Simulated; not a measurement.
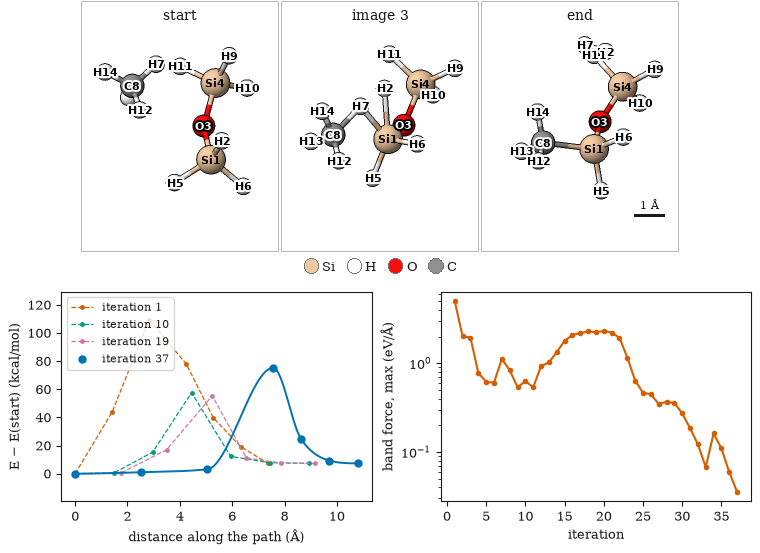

NEB run on CH10OSi2, made up of Si$_{2}$H$_{6}$O and CH$_{4}$. Images are numbered from 0 (start) to 6 (end). The plot follows the band through its iterations. Style: ball-and-stick. Shown from a free direction.

Level of theory: RKS B3LYP-D4/def2-SVP. Settings: 5 movable images; climbing image; force threshold 0.05 eV/Å; iteration limit 60; starting path through a guess of the saddle point.

### Did the band converge, and can the barrier be trusted?

The result is final at these settings. The band converged in 37 iterations. The largest component of the band force went from 5 to 0.035 eV/Å. The climbing image converged on the top of the path. Its vibrational analysis gives one imaginary mode (1567i cm⁻¹), as a transition state must have. The first iteration put the highest image at 109.6 kcal/mol. Forward barrier 75.3 kcal/mol, backward barrier 67.9 kcal/mol, with image 3 at the top; the reaction energy is +7.4 kcal/mol.

Limits of the set-up: the start holds two separate molecules, 2.9 Å apart at their closest, whose relative position is a soft coordinate.

Wall-clock times: B3LYP-D4/def2-SVP vibrational analysis, 2.8 min; B3LYP-D4/def2-SVP path search (14 atoms), 8.6 min. They ran on 2 threads of Arm Neoverse V1. This isn't a like-for-like benchmark. The hosts were shared, and the program was a development build.
